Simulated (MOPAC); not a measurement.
**Run report: GaNH₂BrF, property calculation**

GaNH₂BrF, SMILES [NH2][Ga]([F])[Br], computed with PM6-D3H4, closed shell, dispersion D3H4, COSMO solvent chloroform (MOPAC 23.2.5).

The atoms were displaced at random from an optimised geometry.

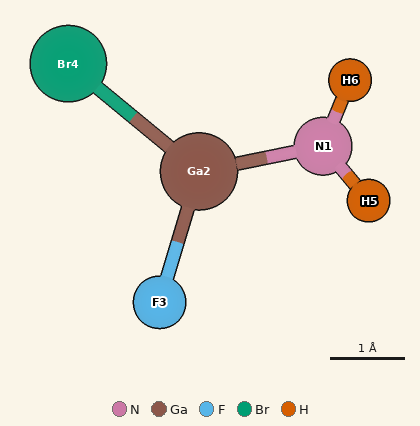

The structure as given in the input (ball-and-stick view, seen on its broad side; atoms are numbered from 1 in the order of the input). Sticks mark near contacts. Bond lengths as drawn: Br–Ga 2.32 Å, F–Ga 1.88 Å, Ga–N 1.75 Å and H–N 1.03 to 1.05 Å.

**Input (calc.mop)**
```
PM6-D3H4 ENPART VECTORS EPS=4.71 1SCF PI THREADS=1 AUX(PRECISION=6)
BrFGaH2N

N    0.000000  1    0.000000  1    0.000000  1     0   0   0
Ga   1.749134  1    0.000000  1    0.000000  1     1   0   0
F    1.877225  1  118.761926  1    0.000000  1     2   1   0
Br   2.318364  1  127.564307  1  189.755378  1     2   1   3
H    1.047885  1  112.151925  1  333.591065  1     1   2   3
H    1.031182  1  117.939187  1  209.454081  1     1   2   3
```

**File mol.xyz**
```
6
BrFGaH2N
N     -0.017959     1.109413    -0.150401
Ga     0.153226    -0.624953    -0.001605
F      1.515562    -1.307374     1.094896
Br    -0.915758    -2.262699    -1.246543
H      0.346320     1.616074     0.691418
H     -0.959481     1.488034    -0.333480
```

Command:
```bash
obabel mol.xyz -omopin -xk "PM6-D3H4 ENPART VECTORS EPS=4.71 1SCF PI THREADS=1 AUX(PRECISION=6)" -O calc.mop
mopac calc.mop
```

**What the program printed**
```
MOPAC v23.2.5
PM6-D3H4 CALCULATION RESULTS

 *  PM6-D3H4   - CORRECT DISPERSION AND HYDROGEN BOND TERMS USING THE D3H4 METHOD
 *  EPS=4.71   - USE COSMO IMPLICIT SOLVATION MODEL
 *  1SCF       - DO 1 SCF AND THEN STOP
 *  THREADS=1  - MULTI-THREADING NOT USED
 *  AUX        - OUTPUT AUXILIARY INFORMATION
 *  ENPART     - ENERGY TO BE PARTITIONED INTO COMPONENTS
 *  VECTORS    - FINAL EIGENVECTORS TO BE PRINTED
 *  PI         - BONDS MATRIX, SPLIT INTO SIGMA-PI-DELL COMPONENTS, TO BE PRINTED
PM6-D3H4 ENPART VECTORS EPS=4.71 1SCF PI THREADS=1 AUX(PRECISION=6)
 BrFGaH2N

  ATOM    CHEMICAL      BOND LENGTH      BOND ANGLE     TWIST ANGLE
 NUMBER    SYMBOL       (ANGSTROMS)      (DEGREES)       (DEGREES)
   (I)                     NA:I           NB:NA:I       NC:NB:NA:I       NA    NB    NC
     1       N          0.00000000  *    0.0000000  *    0.0000000  *     0     0     0
     2      Ga          1.74913400  *    0.0000000  *    0.0000000  *     1     0     0
     3       F          1.87722500  *  118.7619260  *    0.0000000  *     2     1     0
     4      Br          2.31836400  *  127.5643070  * -170.2446220  *     2     1     3
     5       H          1.04788500  *  112.1519250  *  -26.4089350  *     1     2     3
     6       H          1.03118200  *  117.9391870  * -150.5459190  *     1     2     3

          CARTESIAN COORDINATES

    NO.       ATOM           X           Y           Z

     1         N          0.0000      0.0000      0.0000
     2        Ga          1.7491      0.0000      0.0000
     3         F          2.6524      1.6456      0.0000
     4        Br          3.1625     -1.8111     -0.3114
     5         H         -0.3951      0.8693      0.4317
     6         H         -0.4831     -0.7932      0.4480

           Empirical Formula: H2 N Ga F Br  =     6 atoms

      MOLECULAR POINT GROUP   :   C1

      RHF CALCULATION, NO. OF DOUBLY OCCUPIED LEVELS = 12

 -------------------------------------------------------------------------------
 PM6-D3H4 ENPART VECTORS EPS=4.71 1SCF PI THREADS=1 AUX(PRECISION=6)
 BrFGaH2N

     1SCF WAS SPECIFIED, SO BFGS WAS NOT USED
     SCF FIELD WAS ACHIEVED

                              PM6-D3H4 CALCULATION

          FINAL HEAT OF FORMATION =        -76.49913 KCAL/MOL =    -320.07237 KJ/MOL
          VAN DER WAALS AREA      =        119.85 SQUARE ANGSTROMS

          DIELECTRIC ENERGY       =         -0.36980 EV
          COSMO AREA              =        119.85 SQUARE ANGSTROMS
          COSMO VOLUME            =        104.94 CUBIC ANGSTROMS

          IONIZATION POTENTIAL    =         11.007398 EV
          HOMO LUMO ENERGIES (EV) =        -11.007 -1.706
          NO. OF FILLED LEVELS    =         12
          MOLECULAR WEIGHT        =        184.6599         POINT GROUP:  C1

          MOLECULAR DIMENSIONS (Angstroms)

            Atom       Atom       Distance
            H     5   Br     4     4.51591
            F     3    H     6     3.84428
            F     3    N     1     0.39054

          SCF CALCULATIONS        =          2

          WALL-CLOCK TIME         =      0.008 SECONDS
          COMPUTATION TIME        =      0.012 SECONDS

  ATOM    CHEMICAL      BOND LENGTH      BOND ANGLE     TWIST ANGLE
 NUMBER    SYMBOL       (ANGSTROMS)      (DEGREES)       (DEGREES)
   (I)                     NA:I           NB:NA:I       NC:NB:NA:I       NA    NB    NC
     1       N          0.00000000  *    0.0000000  *    0.0000000  *     0     0     0
     2      Ga          1.74913400  *    0.0000000  *    0.0000000  *     1     0     0
     3       F          1.87722500  *  118.7619260  *    0.0000000  *     2     1     0
     4      Br          2.31836400  *  127.5643070  * -170.2446220  *     2     1     3
     5       H          1.04788500  *  112.1519250  *  -26.4089350  *     1     2     3
     6       H          1.03118200  *  117.9391870  * -150.5459190  *     1     2     3

                             CARTESIAN COORDINATES

   1    N        0.000000000     0.000000000     0.000000000
   2   Ga        1.749134000     0.000000000     0.000000000
   3    F        2.652400695     1.645625407     0.000000000
   4   Br        3.162528045    -1.811123830    -0.311383013
   5    H       -0.395119486     0.869254789     0.431670797
   6    H       -0.483143981    -0.793247195     0.447958812

           Empirical Formula: H2 N Ga F Br  =     6 atoms

      MOLECULAR POINT GROUP   :   C1

                EIGENVECTORS

   Root No.       4         5         6         7         8         9        10        11

                 4 A       5 A       6 A       7 A       8 A       9 A      10 A      11 A

               -18.750   -17.173   -15.346   -15.098   -14.341   -13.013   -11.938   -11.441

  S   N    1   -0.0503   -0.0000   -0.0342   -0.0368    0.1164   -0.0839   -0.1386    0.0729
  Px  N    1    0.4888    0.0139   -0.2366    0.0076    0.3913   -0.1367    0.1978    0.0586
  Py  N    1    0.0281    0.7490    0.0867   -0.0247    0.0678    0.1833   -0.0180   -0.0060
  Pz  N    1   -0.1350   -0.0047    0.1359    0.0839   -0.2456    0.1662    0.4312   -0.1192
  S  Ga    2    0.6952   -0.0427    0.0775    0.0259   -0.1138    0.0646    0.0519   -0.0077
  Px Ga    2   -0.0269   -0.0222    0.2797    0.0017   -0.3328    0.1159   -0.1095    0.0210
  Py Ga    2   -0.0070    0.2241   -0.0230    0.0206   -0.1571   -0.3826    0.0276   -0.0198
  Pz Ga    2   -0.0348    0.0045    0.0440    0.1632   -0.0409    0.0293    0.2996    0.0102
  S   F    3   -0.0481   -0.0333   -0.0249   -0.0050    0.0562    0.0381    0.0021   -0.0005
  Px  F    3   -0.1365   -0.1279    0.6541   -0.1666    0.6479    0.0711    0.0430    0.0745
  Py  F    3   -0.2461   -0.0516   -0.5613    0.0324    0.2450    0.5491   -0.0260    0.1833
  Pz  F    3   -0.0121    0.0050    0.1130    0.9641    0.1475   -0.0120   -0.1406   -0.0022
  S  Br    4   -0.1067    0.0720   -0.0637    0.0077    0.0349   -0.1086    0.0294   -0.0063
  Px Br    4   -0.1953    0.1130   -0.0560    0.0133   -0.0220   -0.4694    0.0327    0.7239
  Py Br    4    0.2430   -0.0828    0.2011   -0.0134   -0.2318    0.3856   -0.3301    0.5646
  Pz Br    4    0.0343   -0.0238    0.0521    0.0610   -0.0501    0.1546    0.7177    0.3015
  x2 Br    4   -0.0052   -0.0039   -0.0084    0.0004    0.0093    0.0022    0.0023   -0.0028
  xz Br    4   -0.0031    0.0020   -0.0016   -0.0025    0.0011   -0.0034   -0.0065   -0.0004
  z2 Br    4   -0.0131    0.0037   -0.0035    0.0013    0.0021   -0.0036    0.0028    0.0007
  yz Br    4    0.0041   -0.0012    0.0035    0.0038   -0.0028    0.0031    0.0063    0.0013
  xy Br    4   -0.0229    0.0059   -0.0036    0.0004    0.0028   -0.0091    0.0020   -0.0003
  S   H    5   -0.1439    0.4214    0.1411   -0.0039   -0.1033    0.1845    0.0203   -0.0395
  S   H    6   -0.2035   -0.4037    0.0591    0.0248   -0.2119   -0.0344    0.0364   -0.0394

   Root No.      12        13        14        15        16        17        18        19

                12 A      13 A      14 A      15 A      16 A      17 A      18 A      19 A

               -11.007    -1.706    -0.304     1.131     2.058     5.036     5.864   113.138

  S   N    1   -0.1991   -0.1377    0.1248   -0.0820    0.3728   -0.2052   -0.0238    0.0014
  Px  N    1    0.2581   -0.3201   -0.0691   -0.0872    0.2498    0.4893    0.0843    0.0016
  Py  N    1   -0.0157    0.0159    0.0043   -0.0267   -0.0045   -0.0913    0.6175   -0.0012
  Pz  N    1    0.6506   -0.1471   -0.2605   -0.0657    0.2015   -0.3021   -0.0396    0.0003
  S  Ga    2    0.0829    0.6102   -0.0265    0.1157   -0.0922   -0.1457   -0.0240    0.0145
  Px Ga    2   -0.1154    0.2098    0.0737   -0.0950    0.7439    0.3090    0.0297   -0.0005
  Py Ga    2    0.0087   -0.0949   -0.0625    0.8376    0.1545    0.0126   -0.0995   -0.0133
  Pz Ga    2    0.1619   -0.0028    0.9148    0.0683   -0.0703    0.0605    0.0095    0.0185
  S   F    3    0.0017   -0.0328    0.0040   -0.0890   -0.0538   -0.0120    0.0090    0.0001
  Px  F    3    0.0982    0.1341   -0.0236    0.2162    0.0341   -0.0086   -0.0193   -0.0006
  Py  F    3    0.1111    0.3036   -0.0166    0.2940    0.1793    0.0240   -0.0224    0.0000
  Pz  F    3   -0.0503    0.0018   -0.1148   -0.0049    0.0077   -0.0056   -0.0011    0.0006
  S  Br    4    0.0178   -0.0447    0.0044    0.0771   -0.0342   -0.0126   -0.0086   -0.0005
  Px Br    4    0.2307    0.3110   -0.0375   -0.2113   -0.0076   -0.0081    0.0160   -0.0019
  Py Br    4    0.1078   -0.4436    0.0411    0.1716   -0.1346   -0.0245   -0.0136    0.0006
  Pz Br    4   -0.5709   -0.0773   -0.1596    0.0397   -0.0102   -0.0112   -0.0052    0.0031
  x2 Br    4    0.0010   -0.0074    0.0004   -0.0070   -0.0152   -0.0032    0.0006   -0.2967
  xz Br    4   -0.0013   -0.0030   -0.0121    0.0026    0.0015   -0.0008   -0.0008    0.6671
  z2 Br    4    0.0002   -0.0102    0.0056    0.0042   -0.0017   -0.0003   -0.0003    0.0399
  yz Br    4    0.0018    0.0046    0.0161   -0.0013    0.0014    0.0018    0.0005   -0.6126
  xy Br    4   -0.0006   -0.0177    0.0041    0.0098    0.0008    0.0012   -0.0007    0.2988
  S   H    5    0.0573    0.0993   -0.0928   -0.0652   -0.2512    0.5533   -0.4933    0.0007
  S   H    6    0.0694    0.0908   -0.1150    0.1575   -0.2196    0.4364    0.5943    0.0019

              NET ATOMIC CHARGES AND DIPOLE CONTRIBUTIONS

  ATOM NO.   TYPE          CHARGE      No. of ELECS.   s-Pop       p-Pop       d-Pop
    1          N          -0.470635        5.4706     1.55416     3.91648
    2         Ga           0.452563        2.5474     1.16392     1.38352
    3          F          -0.391027        7.3910     1.97572     5.41530
    4         Br          -0.137622        7.1376     1.98125     5.15345     0.00291
    5          H           0.270504        0.7295     0.72950
    6          H           0.276218        0.7238     0.72378
 DIPOLE           X         Y         Z       TOTAL
 POINT-CHG.    -4.424    -1.817     1.361     4.973
 HYBRID         0.296     0.102     0.588     0.666
 SUM           -4.128    -1.715     1.949     4.877

          ATOMIC ORBITAL ELECTRON POPULATIONS

     Atom    s        px        py        pz      x^2-y^2     xz        z^2       yz        xy
    1  N   1.55416   1.15232   1.21861   1.54555
    2 Ga   1.16392   0.58271   0.50240   0.29841
    3  F   1.97572   1.86616   1.57573   1.97342
    4 Br   1.98125   1.71372   1.50630   1.93343   0.00052   0.00017   0.00051   0.00022   0.00150
    5  H   0.72950
    6  H   0.72378

          SIGMA-PI BOND-ORDER MATRIX

                 S-SIGMA    P-SIGMA      P-PI     S-SIGMA    P-SIGMA      P-PI
                  N  1       N  1       N  1      Ga  2      Ga  2      Ga  2
------------------------------------------------------------------------------
 S-SIGMA  N  1   0.619400
 P-SIGMA  N  1   0.000000   2.160100
   P-PI   N  1   0.000000   0.000000   0.390049
 S-SIGMA Ga  2   0.040534   0.359665   0.016534   0.966358
 P-SIGMA Ga  2   0.162101   0.303785   0.000734   0.000000   1.479771
   P-PI  Ga  2   0.019809   0.012305   0.333565   0.000000   0.000000   0.593351
 S-SIGMA  F  3   0.000121   0.000069   0.000255   0.002283   0.033152   0.000028
 P-SIGMA  F  3   0.002213   0.028097   0.006183   0.205204   0.478748   0.000512
   P-PI   F  3   0.000668   0.003129   0.005695   0.000100   0.000038   0.064482
 S-SIGMA Br  4   0.000367   0.000049   0.000421   0.000712   0.025285   0.000040
 P-SIGMA Br  4   0.003567   0.046164   0.012074   0.338777   0.474789   0.001034
   P-PI  Br  4   0.001447   0.002613   0.011028   0.000689   0.000096   0.130795
 D-SIGMA Br  4   0.000000   0.000000   0.000000   0.000000   0.000000   0.000000
   D-PI  Br  4   0.000000   0.000000   0.000000   0.000000   0.000000   0.000000
  D-DELL Br  4   0.000000   0.000000   0.000000   0.000000   0.000000   0.000000
 S-SIGMA  H  5   0.185503   0.714109   0.001064   0.000399   0.000739   0.013887
 S-SIGMA  H  6   0.203071   0.690115   0.002495   0.001461   0.000305   0.016894

                 S-SIGMA    P-SIGMA      P-PI     S-SIGMA    P-SIGMA      P-PI
                  F  3       F  3       F  3      Br  4      Br  4      Br  4
------------------------------------------------------------------------------
 S-SIGMA  F  3   0.036690
 P-SIGMA  F  3   0.000000   0.775470
   P-PI   F  3   0.000000   0.000000   0.084856
 S-SIGMA Br  4   0.000048   0.000006   0.000406   0.027480
 P-SIGMA Br  4   0.000115   0.046915   0.007312   0.000000   0.940158
   P-PI  Br  4   0.000409   0.001024   0.001620   0.000000   0.000000   0.151097
 D-SIGMA Br  4   0.000000   0.000000   0.000000   0.000000   0.000000   0.000000
   D-PI  Br  4   0.000000   0.000000   0.000000   0.000000   0.000000   0.000000
  D-DELL Br  4   0.000000   0.000000   0.000000   0.000000   0.000000   0.000000
 S-SIGMA  H  5   0.000087   0.000106   0.000359   0.000064   0.009264   0.000566
 S-SIGMA  H  6   0.000122   0.006463   0.001046   0.000081   0.000146   0.000811

                 D-SIGMA      D-PI      D-DELL    S-SIGMA    S-SIGMA
                 Br  4      Br  4      Br  4       H  5       H  6
------------------------------------------------------------------
 D-SIGMA Br  4   0.000000
   D-PI  Br  4   0.000000   0.000000
  D-DELL Br  4   0.000000   0.000000   0.000000
 S-SIGMA  H  5   0.000000   0.000000   0.000000   0.926814
 S-SIGMA  H  6   0.000000   0.000000   0.000000   0.000666   0.923677

            For more detail of energy partitioning, add keyword 'LARGE'

                    Total contribution from hydrogen bonds:         0.000 disp.:   -0.432 Tot:    -0.432 kcal/mol

***  SUMMARY OF ENERGY PARTITION  ***
 ---------------------------------------
     ONE-CENTER TERMS

 ELECTRON-NUCLEAR  (ONE-ELECTRON)        -1528.2069 EV
 ELECTRON-ELECTRON (TWO-ELECTRON)          618.0952 EV

 TOTAL OF ONE-CENTER TERMS                -910.1117 EV
 ---------------------------------------
     TWO-CENTER TERMS

 RESONANCE ENERGY                          -56.0021 EV
 EXCHANGE ENERGY                           -22.7185 EV

 EXCHANGE + RESONANCE ENERGY:              -78.7206 EV

 ELECTRON-ELECTRON REPULSION               985.2213 EV
 ELECTRON-NUCLEAR ATTRACTION             -2026.4569 EV
 NUCLEAR-NUCLEAR REPULSION                1063.0299 EV

 TOTAL ELECTROSTATIC INTERACTION            21.7943 EV

 GRAND TOTAL OF TWO-CENTER TERMS           -56.9263 EV
 ---------------------------------------
 ETOT (EONE + ETWO)                       -967.0380 EV

 *                    *
 * JOB ENDED NORMALLY *
 *                    *

 TOTAL JOB TIME:             0.02 SECONDS

 == MOPAC DONE ==
```

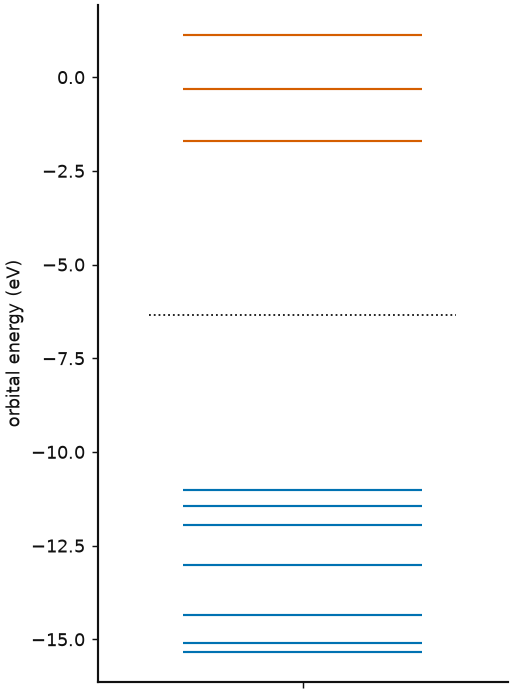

Orbital energies near the frontier; the dotted line parts filled from empty levels, and levels within 0.02 eV of each other stand side by side. Highest filled −11.01 eV, lowest empty −1.71 eV, 9.30 eV apart.

**Summary**

```json
{"quantity": "outcome", "value": "converged"}
{"quantity": "heat of formation", "value": "−76.50 kcal/mol"}
{"quantity": "basis functions", "value": "23"}
{"quantity": "HOMO", "value": "−11.01 eV"}
{"quantity": "LUMO", "value": "−1.71 eV"}
{"quantity": "dipole moment", "value": "4.88 D"}
{"quantity": "hardware", "value": "1 thread of Arm Neoverse V1, 24 GiB of memory available, shared host"}
{"quantity": "peak memory", "value": "0.12 GiB"}
```

**Notes**

MOPAC's energies along a path are heats of formation.
